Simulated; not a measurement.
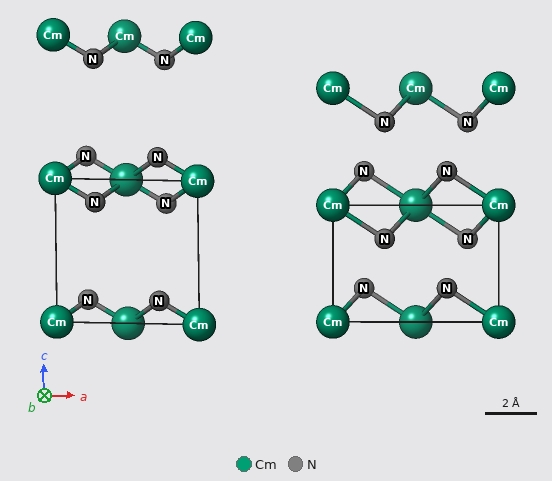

Two geometries of solid CmN$_{2}$ (built on the AuTe2 type) (coarse preliminary run), drawn at one scale. One is the start of a relaxation, the other its converged end. A ball-and-stick model of the conventional cell (2 times the calculation's cell), repeated 1 × 1 × 2 with one cell outlined, seen along the b axis. Lengths and directions refer to the drawn axes.

The calculation used DFT PBEsol, scalar-relativistic, plane waves, PAW. Set-up: plane-wave cutoff 420 eV; k-point mesh 6 × 6 × 4; occupations gaussian; smearing width 0.05 eV; collinear spin; cell relaxed at fixed volume; force threshold 0.04 eV/Å; at most 40 steps.

Question: Which geometry has the lower energy?

Answer: The left one is the relaxed one. The largest moves relative to the cell, 0.75 Å, are those of N atoms. Cm stays in place. The drawn cell changes at constant volume: a 6.500 → 5.586 Å (−14.1 %), b 3.985 → 3.777 Å (−5.2 %), c 4.583 → 5.630 Å (+22.8 %), β 90.0° → 91.8°. Near-neighbour distances that change, for instance: Cm–N 2.423 → 1.824 Å, Cm–Cm 3.812 → 3.372 Å, Cm–N 2.686 → 2.415 Å. Bond angles that change, for instance: N–Cm–N 96.4° → 104.5°, Cm–N–Cm 96.4° → 104.5°, N–Cm–N 83.6° → 75.5°. The space group stays C2/m (No. 12). Over 12 accepted moves (15 points after the start) the energy falls by 953 meV per atom. The largest force component goes from 2.4 to 0.018 eV/Å. The pressure goes from −22.08 to −0.36 GPa. The line search rejected the trial step at point 7 of the run, counted from 0. At 2 points the geometry stayed and the basis and grid were re-selected for the new cell (energy shift of 25.5 meV per atom at most each time). The run may lie on a higher electronic state than the lowest, so the end point isn't shown to be the ground-state structure.

The PBEsol fixed-volume relaxation behind this (3 atoms in its input) took 61 s (wall time) on 4 threads (processor not recorded). The program was a development build.
